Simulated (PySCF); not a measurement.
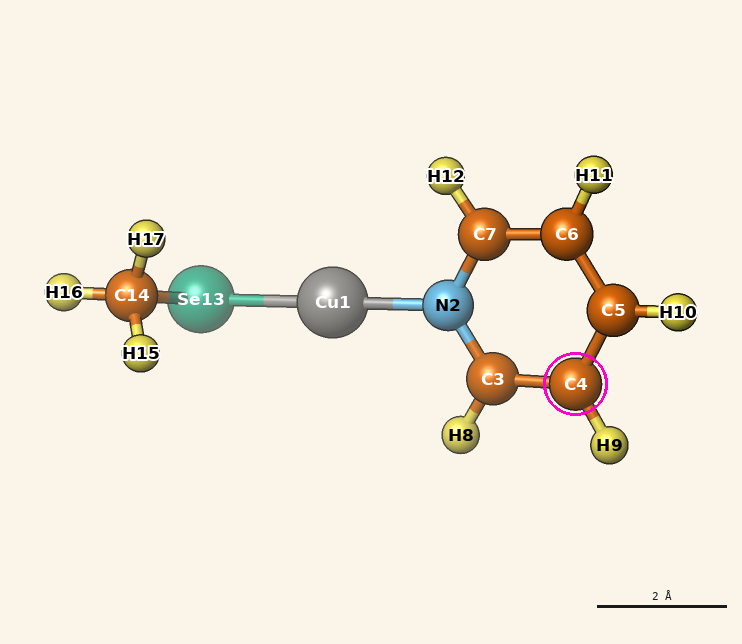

Orthographic view. Distant atoms are faded towards the background colour. Charge 0, singlet. The geometry was computed by an optimisation with PBE0-D3(BJ)/def2-SVP. No frequency run is at hand to confirm it as a minimum.

Q: Which atoms are bonded to the circled atom?

A: The circled atom is C4; it is bonded to C3, C5, H9.

Q: What is the shortest path along bonds from the circled atom to H17?

A: C4–C3–N2–Cu1–Se13–C14–H17, 6 bonds; through space the two are 7.07 Å apart.

Q: Which atom is farthest from the viewer?

A: Se13, 1.9 Å behind the mean position.

Q: Which two atoms are farthest apart in space?

A: H10 and H16, 9.74 Å.

The PBE0-D3(BJ)/def2-SVP geometry optimisation behind this (17 atoms in its input) took 2.3 min of wall time on 2 threads of AMD EPYC 9R45, with a peak memory of 1.2 GiB. The host was shared with other jobs, which can slow a run.
